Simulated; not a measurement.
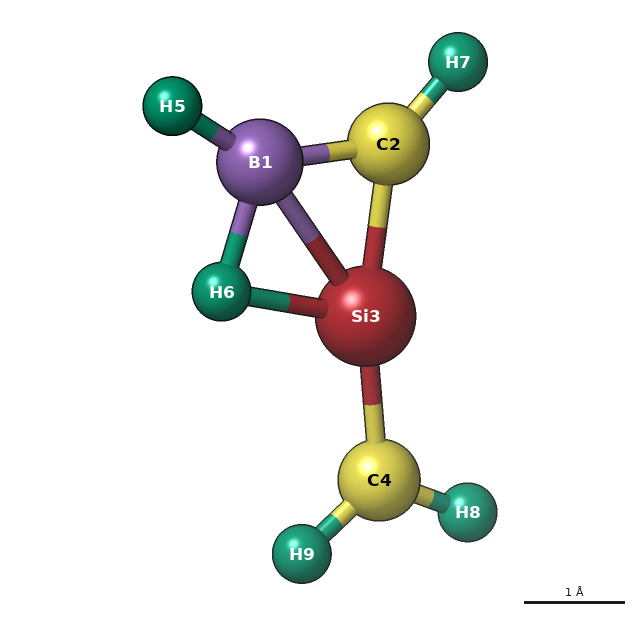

The atoms are numbered. The computed structure is the end point of a PBE-D4/def2-SVP optimisation. No frequency run is at hand to confirm it as a minimum.

Give these bond angles: B1–C2–H7, B1–Si3–C4, B1–Si3–H6, C2–B1–Si3, C2–B1–H6, C2–Si3–C4, Si3–B1–H5, Si3–B1–H6, Si3–C2–H7, Si3–C4–H8, Si3–C4–H9, C4–Si3–H6.

| angle | degrees |
| --- | --- |
| B1–C2–H7 | 137.2 |
| B1–Si3–C4 | 150.3 |
| B1–Si3–H6 | 40.1 |
| C2–B1–Si3 | 56.0 |
| C2–B1–H6 | 109.5 |
| C2–Si3–C4 | 166.4 |
| Si3–B1–H5 | 159.6 |
| Si3–B1–H6 | 53.6 |
| Si3–C2–H7 | 142.1 |
| Si3–C4–H8 | 119.2 |
| Si3–C4–H9 | 122.0 |
| C4–Si3–H6 | 110.2 |

Run time: the run behind this (9 atoms in its input) took 9 s of wall time on 2 threads of Arm Neoverse V2. The host was shared, and the program was a development build.
